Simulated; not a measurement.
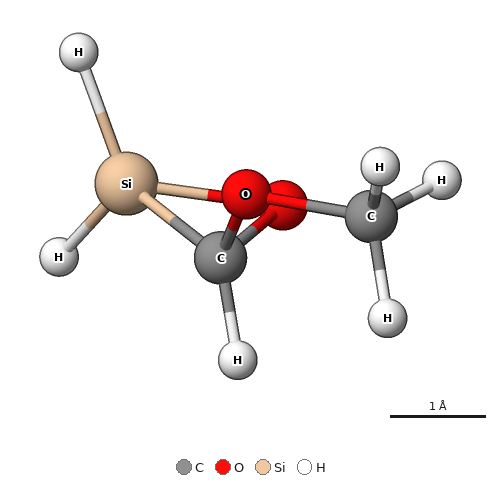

**Figure 1.** The input geometry (ball-and-stick view, seen at a tilt). Bond lengths as drawn: C–H 1.09 to 1.10 Å, C–O 1.37 to 1.47 Å, C–Si 1.81 Å, H–Si 1.48 Å and O–Si 1.67 Å.

C₂H₆O₂Si: single-point calculation

System: C₂H₆O₂Si, SMILES COC1O[SiH2]1.
Method: RKS wB97X-V/cc-pVTZ-DK.

The geometry comes from this level: PBE0-D4/def2-TZVP.

### The input
```yaml
crystal:
  periodic: [false, false, false]
  atoms:
    - {symbol: C, position_ang: [-1.048724, 0.610459, 1.418838]}
    - {symbol: O, position_ang: [0.226811, 0.206880, 0.954494]}
    - {symbol: C, position_ang: [0.349613, 0.292377, -0.403295]}
    - {symbol: O, position_ang: [-0.382056, -0.740952, -1.150827]}
    - {symbol: Si, position_ang: [1.257355, -0.974828, -1.328643]}
    - {symbol: H, position_ang: [-1.831022, -0.053207, 1.040194]}
    - {symbol: H, position_ang: [-1.022405, 0.561789, 2.506607]}
    - {symbol: H, position_ang: [-1.267703, 1.639421, 1.107271]}
    - {symbol: H, position_ang: [0.111211, 1.283246, -0.801563]}
    - {symbol: H, position_ang: [1.819035, -0.740823, -2.678038]}
    - {symbol: H, position_ang: [1.853185, -2.141261, -0.644438]}
basis:
  gaussian: {orbitals: cc-pVTZ-DK}
hamiltonian: {xc: {name: wB97X-V}}
scf: {max_iter: 3}
output: {forces: true}
```

Hardware: 4 threads of Arm Neoverse V2, 23 GiB of memory available, shared host.

Command:
```bash
dft run in.yaml --threads 4 --pin off --events-out ev --progress --plain --max-ram 10444MiB
```

### Log
```
Error: invalid value for `basis.gaussian`: such a run doesn't read scf.max_iter; remove what it names
```

### What the run reported

```tsv
quantity	value
outcome	refused by the program
```

### What went wrong

A setting was made wrong on purpose: key. The program refused the input: “invalid value for `basis.gaussian`: such a run doesn't read scf.max_iter; remove what it names”

The run behind this (11 atoms in its input) lasted 0.05 s of wall time on 4 threads of Arm Neoverse V2. The machine was shared, so the time is rough. The program was a development build.
